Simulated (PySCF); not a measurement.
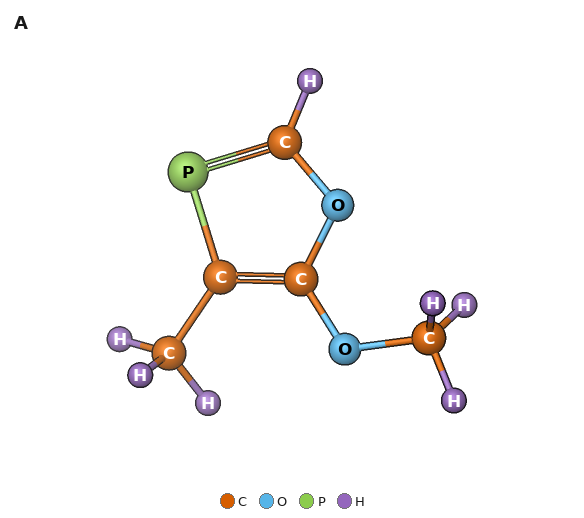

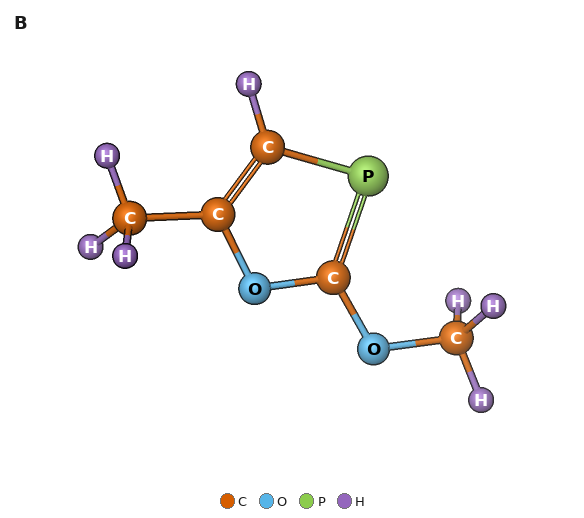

2 stationary structures of one formula. Geometries: GFN2-xTB. Electronic energies: PBE0/pcSseg-1 (PySCF 2.14.0), without zero-point energy. No frequency run is at hand to confirm each as a minimum. Each is one conformer, not always the lowest.

How are they related?

Answer. They are constitutional isomers of C5H7O2P: A `COc1ocpc1C`, B `COc1oc(C)cp1`.

Which is lowest in energy, and by how much?

Answer. B is lowest; A lies 23.2 kJ/mol above it.

The geometry is semi-empirical. Around P such bond lengths and angles can be off by a tenth of an ångström or more and by several degrees, and values that hang on the shape move with them.

Run times: of two timed runs behind this (PBE0/pcSseg-1 NMR shielding; inputs of 15 atoms), the shorter took 24 s of wall time and the longer 30 s, on one thread of Arm Neoverse V1. The hosts were shared, so the times are rough.
